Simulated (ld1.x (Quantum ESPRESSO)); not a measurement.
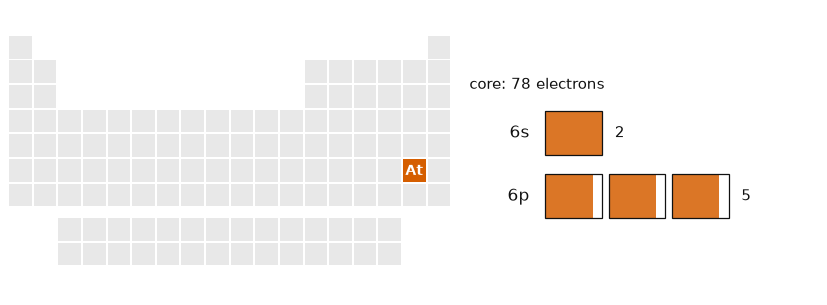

*Left, the place of astatine in the periodic table; right, the valence shells of the reference configuration: a box for each of the 2l + 1 orbitals, shaded by the share of the shell that is filled, with the electron count at the right.*

Run report: At, pseudopotential generation (part 1 of 2)

- system: astatine (At, Z = 85), core [Xe] 4f14 5d10, reference valence 6s2 6p5, valence charge 7.
- method: TM potential, BP86, non-relativistic, made with ld1.x (Quantum ESPRESSO) 7.5

### The input
```
 &input
   title='At', zed=85., rel=0, dft='BP', iswitch=3,
   config='[Xe] 4f14 5d10 6s2 6p5 6d-2',
   nld=3, rlderiv=1.90, eminld=-3.0, emaxld=5.0, deld=0.02
 /
 &inputp
   pseudotype=2, tm=.true., lloc=-1, rcloc=1.30,
   nlcc=.true., new_core_ps=.true.,
   file_pseudopw='At.UPF', file_wfcaegen='ae.wfc', file_wfcncgen='nc.wfc', file_beta='beta', file_chi='chi'
 /
3
6S  1  0   2.00   0.00  1.55  1.55  0.0
6P  2  1   5.00   0.00  1.75  1.75  0.0
6D  3  2  -2.00  -0.15  1.60  1.60  0.0
 &test
   configts(1)='6s2 6p5'
 /
```

### Input of the test run
```
 &input
   title='At', zed=85., rel=0, dft='BP', iswitch=2,
   config='[Xe] 4f14 5d10 6s2 6p5 6d-2'
 /
 &test
   file_pseudo='At.UPF', nconf=8,
   configts(1)='6s2 6p5',
   configts(2)='6s2 6p4',
   configts(3)='6s2 6p3',
   configts(4)='6s2 6p2',
   configts(5)='6s2 6p1',
   configts(6)='6s1 6p6',
   configts(7)='6s1 6p5',
   configts(8)='6s2 6p4.5'
 /
```

Launched with:
```bash
ld1.x < At.in > At.out
```

### Output
```
     Program LD1 v.7.5
     --------------------------- All-electron run ----------------------------

     At

     atomic number is 85.00
     dft =BP   lsd =0 sic =0 latt =0  beta=0.20 tr2=1.0E-14
     Exchange-correlation= BP
                           (   1   1   1   1   0   0   0)
     mesh =1285 r(mesh) = 100.21809 a.u. xmin = -7.00 dx = 0.01250
     1 Ry =  13.60569312 eV

     n l     nl                  e(Ry)          e(Ha)          e(eV)
     1 0     1S 1( 2.00)     -6259.4849     -3129.7424    -85164.6302
     2 0     2S 1( 2.00)     -1064.2626      -532.1313    -14480.0310
     2 1     2P 1( 6.00)     -1026.4452      -513.2226    -13965.4977
     3 0     3S 1( 2.00)      -258.2226      -129.1113     -3513.2981
     3 1     3P 1( 6.00)      -240.0647      -120.0323     -3266.2464
     4 0     4S 1( 2.00)       -59.7229       -29.8615      -812.5720
     4 1     4P 1( 6.00)       -51.6222       -25.8111      -702.3559
     3 2     3D 1(10.00)      -206.1435      -103.0718     -2804.7258
     5 0     5S 1( 2.00)       -10.9190        -5.4595      -148.5602
     5 1     5P 1( 6.00)        -8.0605        -4.0303      -109.6692
     4 2     4D 1(10.00)       -36.6119       -18.3059      -498.1300
     4 3     4F 1(14.00)       -16.1131        -8.0565      -219.2294
     5 2     5D 1(10.00)        -3.2869        -1.6435       -44.7208
     6 0     6S 1( 2.00)        -1.1131        -0.5565       -15.1441
     6 1     6P 1( 5.00)        -0.5077        -0.2539        -6.9077

     final scf error:  7.7E-15 reached in  29 iterations

     Etot =  -42545.686017 Ry,  -21272.843008 Ha, -578863.547650 eV

     Ekin =   42535.892676 Ry,   21267.946338 Ha,  578730.302462 eV
     Encl = -101140.747042 Ry,  -50570.373521 Ha,-1376089.966486 eV
     Eh   =   16831.662578 Ry,    8415.831289 Ha,  229006.435791 eV
     Exc  =    -772.494229 Ry,    -386.247114 Ha,  -10510.319417 eV

     normalization and overlap integrals

     s(1S/1S) =  1.000000  <r> =   0.0178  <r2> =    0.0004  r(max) =   0.0118
     s(2S/2S) =  1.000000  <r> =   0.0747  <r2> =    0.0065  r(max) =   0.0644
     s(2P/2P) =  1.000000  <r> =   0.0631  <r2> =    0.0048  r(max) =   0.0495
     s(3S/3S) =  1.000000  <r> =   0.1874  <r2> =    0.0400  r(max) =   0.1751
     s(3P/3P) =  1.000000  <r> =   0.1781  <r2> =    0.0366  r(max) =   0.1644
     s(4S/4S) =  1.000000  <r> =   0.4065  <r2> =    0.1859  r(max) =   0.3848
     s(4P/4P) =  1.000000  <r> =   0.4080  <r2> =    0.1887  r(max) =   0.3800
     s(3D/3D) =  1.000000  <r> =   0.1549  <r2> =    0.0280  r(max) =   0.1281
     s(5S/5S) =  1.000000  <r> =   0.8803  <r2> =    0.8662  r(max) =   0.8248
     s(5P/5P) =  1.000000  <r> =   0.9339  <r2> =    0.9802  r(max) =   0.8563
     s(4D/4D) =  1.000000  <r> =   0.4093  <r2> =    0.1927  r(max) =   0.3706
     s(4F/4F) =  1.000000  <r> =   0.4095  <r2> =    0.1982  r(max) =   0.3230
     s(5D/5D) =  1.000000  <r> =   1.1064  <r2> =    1.4014  r(max) =   0.9582
     s(6S/6S) =  1.000000  <r> =   2.2071  <r2> =    5.4901  r(max) =   1.9297
     s(6P/6P) =  1.000000  <r> =   2.6842  <r2> =    8.2443  r(max) =   2.2420

     ------------------------ End of All-electron run ------------------------

     --------------------- Generating NC pseudopotential ---------------------

      Generating local potential from pseudized AE potential:
      Matching radius rcloc =   1.3000

      Local pseudo, rcloc= 1.293 Estimated cut-off energy=    15.02 Ry

      Computing core charge for nlcc:

       r > 1.62 : true rho core
      Core charge pseudized with two Bessel functions
      Integrated core pseudo-charge :  19.79

      Wfc   6S  rcut= 1.541  Using Troullier-Martins method

      Wfc   6P  rcut= 1.746  Using Troullier-Martins method

      Wfc   6D  rcut= 1.620  Using Troullier-Martins method

     ------------------- End of pseudopotential generation -------------------

     --------------------------- All-electron run ----------------------------

     At

     atomic number is 85.00
     dft =BP   lsd =0 sic =0 latt =0  beta=0.20 tr2=1.0E-14
     Exchange-correlation= BP
                           (   1   1   1   1   0   0   0)
     mesh =1285 r(mesh) = 100.21809 a.u. xmin = -7.00 dx = 0.01250
     1 Ry =  13.60569312 eV

     n l     nl                  e(Ry)          e(Ha)          e(eV)
     1 0     1S 1( 2.00)     -6259.4849     -3129.7424    -85164.6302
     2 0     2S 1( 2.00)     -1064.2626      -532.1313    -14480.0310
     2 1     2P 1( 6.00)     -1026.4452      -513.2226    -13965.4977
     3 0     3S 1( 2.00)      -258.2226      -129.1113     -3513.2981
     3 1     3P 1( 6.00)      -240.0647      -120.0323     -3266.2464
     4 0     4S 1( 2.00)       -59.7229       -29.8615      -812.5720
     4 1     4P 1( 6.00)       -51.6222       -25.8111      -702.3559
     3 2     3D 1(10.00)      -206.1435      -103.0718     -2804.7258
     5 0     5S 1( 2.00)       -10.9190        -5.4595      -148.5602
     5 1     5P 1( 6.00)        -8.0605        -4.0303      -109.6692
     4 2     4D 1(10.00)       -36.6119       -18.3059      -498.1300
     4 3     4F 1(14.00)       -16.1131        -8.0565      -219.2294
     5 2     5D 1(10.00)        -3.2869        -1.6435       -44.7208
     6 0     6S 1( 2.00)        -1.1131        -0.5565       -15.1441
     6 1     6P 1( 5.00)        -0.5077        -0.2539        -6.9077

     final scf error:  7.7E-15 reached in  29 iterations

     Etot =  -42545.686017 Ry,  -21272.843008 Ha, -578863.547650 eV

     Ekin =   42535.892676 Ry,   21267.946338 Ha,  578730.302462 eV
     Encl = -101140.747042 Ry,  -50570.373521 Ha,-1376089.966486 eV
     Eh   =   16831.662578 Ry,    8415.831289 Ha,  229006.435791 eV
     Exc  =    -772.494229 Ry,    -386.247114 Ha,  -10510.319417 eV

     normalization and overlap integrals

     s(1S/1S) =  1.000000  <r> =   0.0178  <r2> =    0.0004  r(max) =   0.0118
     s(2S/2S) =  1.000000  <r> =   0.0747  <r2> =    0.0065  r(max) =   0.0644
     s(2P/2P) =  1.000000  <r> =   0.0631  <r2> =    0.0048  r(max) =   0.0495
     s(3S/3S) =  1.000000  <r> =   0.1874  <r2> =    0.0400  r(max) =   0.1751
     s(3P/3P) =  1.000000  <r> =   0.1781  <r2> =    0.0366  r(max) =   0.1644
     s(4S/4S) =  1.000000  <r> =   0.4065  <r2> =    0.1859  r(max) =   0.3848
     s(4P/4P) =  1.000000  <r> =   0.4080  <r2> =    0.1887  r(max) =   0.3800
     s(3D/3D) =  1.000000  <r> =   0.1549  <r2> =    0.0280  r(max) =   0.1281
     s(5S/5S) =  1.000000  <r> =   0.8803  <r2> =    0.8662  r(max) =   0.8248
     s(5P/5P) =  1.000000  <r> =   0.9339  <r2> =    0.9802  r(max) =   0.8563
     s(4D/4D) =  1.000000  <r> =   0.4093  <r2> =    0.1927  r(max) =   0.3706
     s(4F/4F) =  1.000000  <r> =   0.4095  <r2> =    0.1982  r(max) =   0.3230
     s(5D/5D) =  1.000000  <r> =   1.1064  <r2> =    1.4014  r(max) =   0.9582
     s(6S/6S) =  1.000000  <r> =   2.2071  <r2> =    5.4901  r(max) =   1.9297
     s(6P/6P) =  1.000000  <r> =   2.6842  <r2> =    8.2443  r(max) =   2.2420

     ------------------------ End of All-electron run ------------------------

     Computing logarithmic derivative in   1.89386
     Computing logarithmic derivative in   1.89386
     Computing the partial wave expansion
     R is outside the sphere for l=    0 j= 0.00
     R is outside the sphere for l=    1 j= 0.00
     R is outside the sphere for l=    2 j= 0.00

     ---------------------- Testing the pseudopotential ----------------------

     At

     atomic number is 85.00   valence charge is  7.00
     dft =BP   lsd =0 sic =0 latt =0  beta=0.20 tr2=1.0E-14
     mesh =1285 r(mesh) = 100.21809 xmin = -7.00 dx = 0.01250

     n l     nl             e AE (Ry)        e PS (Ry)    De AE-PS (Ry)
     1 0     6S   1( 2.00)       -1.11307       -1.11307       -0.00000
     2 1     6P   1( 5.00)       -0.50771       -0.50771       -0.00000

     eps = 2.7E-15  iter =  5

     Etot =  -42545.686017 Ry,  -21272.843008 Ha, -578863.547650 eV
     Etotps =   -59.406975 Ry,     -29.703488 Ha,    -808.273078 eV

     Ekin =       6.090878 Ry,       3.045439 Ha,      82.870618 eV
     Encl =     -47.188936 Ry,     -23.594468 Ha,    -642.038176 eV
     Ehrt =      17.342959 Ry,       8.671479 Ha,     235.962971 eV
     Ecxc =     -43.640136 Ry,     -21.820068 Ha,    -593.754292 eV
     (Ecc =     -38.204803 Ry,     -19.102401 Ha,    -519.802820 eV)
     Epseu=       7.988259 Ry,       3.994130 Ha,     108.685802 eV

     ---------------------- End of pseudopotential test ----------------------
```

### Output of the test run (extracts)
```
     ---------------------- Testing the pseudopotential ----------------------

     At

     atomic number is 85.00   valence charge is  7.00
     dft =BP   lsd =0 sic =0 latt =0  beta=0.20 tr2=1.0E-14
     mesh =1285 r(mesh) = 100.21809 xmin = -7.00 dx = 0.01250

     n l     nl             e AE (Ry)        e PS (Ry)    De AE-PS (Ry)
     1 0     6S   1( 2.00)       -1.11307       -1.11307       -0.00000
     2 1     6P   1( 5.00)       -0.50771       -0.50771       -0.00000

     eps = 4.8E-15  iter =  4

     Etot =  -42545.686017 Ry,  -21272.843008 Ha, -578863.547650 eV
     Etotps =   -59.406975 Ry,     -29.703488 Ha,    -808.273072 eV

     Ekin =       6.090878 Ry,       3.045439 Ha,      82.870622 eV
     Encl =     -47.188936 Ry,     -23.594468 Ha,    -642.038177 eV
     Ehrt =      17.342959 Ry,       8.671479 Ha,     235.962971 eV
     Ecxc =     -43.640136 Ry,     -21.820068 Ha,    -593.754293 eV
     (Ecc =     -38.204803 Ry,     -19.102401 Ha,    -519.802820 eV)
     Epseu=       7.988259 Ry,       3.994130 Ha,     108.685804 eV

     ---------------------- End of pseudopotential test ----------------------

     ---------------------- Testing the pseudopotential ----------------------

     At

     atomic number is 85.00   valence charge is  7.00
     dft =BP   lsd =0 sic =0 latt =0  beta=0.20 tr2=1.0E-14
     mesh =1285 r(mesh) = 100.21809 xmin = -7.00 dx = 0.01250

     n l     nl             e AE (Ry)        e PS (Ry)    De AE-PS (Ry)
     1 0     6S   1( 2.00)       -1.71077       -1.71143        0.00066
     2 1     6P   1( 4.00)       -1.07099       -1.07126        0.00028

     eps = 1.1E-15  iter =  6

     Etot =  -42544.901932 Ry,  -21272.450966 Ha, -578852.879630 eV
     Etotps =   -58.622798 Ry,     -29.311399 Ha,    -797.603801 eV
     dEtot_ae =       0.784085 Ry
     dEtot_ps =       0.784177 Ry,   Delta E=      -0.000092 Ry

     Ekin =       5.670865 Ry,       2.835433 Ha,      77.156049 eV
     Encl =     -42.561964 Ry,     -21.280982 Ha,    -579.085018 eV
     Ehrt =      13.460466 Ry,       6.730233 Ha,     183.138971 eV
     Ecxc =     -43.076116 Ry,     -21.538058 Ha,    -586.080413 eV
     (Ecc =     -38.204803 Ry,     -19.102401 Ha,    -519.802820 eV)
     Epseu=       7.883950 Ry,       3.941975 Ha,     107.266609 eV

     ---------------------- End of pseudopotential test ----------------------

     ---------------------- Testing the pseudopotential ----------------------

     At

     atomic number is 85.00   valence charge is  7.00
     dft =BP   lsd =0 sic =0 latt =0  beta=0.20 tr2=1.0E-14
     mesh =1285 r(mesh) = 100.21809 xmin = -7.00 dx = 0.01250

     n l     nl             e AE (Ry)        e PS (Ry)    De AE-PS (Ry)
     1 0     6S   1( 2.00)       -2.36572       -2.36826        0.00254
     2 1     6P   1( 3.00)       -1.68955       -1.69088        0.00133

     eps = 4.4E-15  iter = 14

     Etot =  -42543.525672 Ry,  -21271.762836 Ha, -578834.154663 eV
     Etotps =   -57.245824 Ry,     -28.622912 Ha,    -778.869118 eV
     dEtot_ae =       2.160345 Ry
     dEtot_ps =       2.161151 Ry,   Delta E=      -0.000806 Ry

     Ekin =       5.035427 Ry,       2.517714 Ha,      68.510481 eV
     Encl =     -37.296532 Ry,     -18.648266 Ha,    -507.445172 eV
     Ehrt =       9.818571 Ry,       4.909285 Ha,     133.588462 eV
     Ecxc =     -42.434115 Ry,     -21.217057 Ha,    -577.345546 eV
     (Ecc =     -38.204803 Ry,     -19.102401 Ha,    -519.802820 eV)
     Epseu=       7.630825 Ry,       3.815412 Ha,     103.822657 eV

     ---------------------- End of pseudopotential test ----------------------

     ---------------------- Testing the pseudopotential ----------------------

     At

     atomic number is 85.00   valence charge is  7.00
     dft =BP   lsd =0 sic =0 latt =0  beta=0.20 tr2=1.0E-14
     mesh =1285 r(mesh) = 100.21809 xmin = -7.00 dx = 0.01250

     n l     nl             e AE (Ry)        e PS (Ry)    De AE-PS (Ry)
     1 0     6S   1( 2.00)       -3.06526       -3.07166        0.00640  !
     2 1     6P   1( 2.00)       -2.35144       -2.35517        0.00373

     eps = 4.8E-15  iter =  9

     Etot =  -42541.508373 Ry,  -21270.754186 Ha, -578806.707912 eV
     Etotps =   -55.226137 Ry,     -27.613069 Ha,    -751.389876 eV
     dEtot_ae =       4.177644 Ry
     dEtot_ps =       4.180838 Ry,   Delta E=      -0.003194 Ry

     Ekin =       4.200781 Ry,       2.100391 Ha,      57.154539 eV
     Encl =     -31.488869 Ry,     -15.744434 Ha,    -428.427887 eV
     Ehrt =       6.591558 Ry,       3.295779 Ha,      89.682720 eV
     Ecxc =     -41.736077 Ry,     -20.868038 Ha,    -567.848250 eV
     (Ecc =     -38.204803 Ry,     -19.102401 Ha,    -519.802820 eV)
     Epseu=       7.206469 Ry,       3.603234 Ha,      98.049003 eV

     ---------------------- End of pseudopotential test ----------------------
```

(Continued in part 2.) Outcome of the run: generated, with a ghost state.

The calculation behind this took 0.88 s on one thread (processor not recorded).
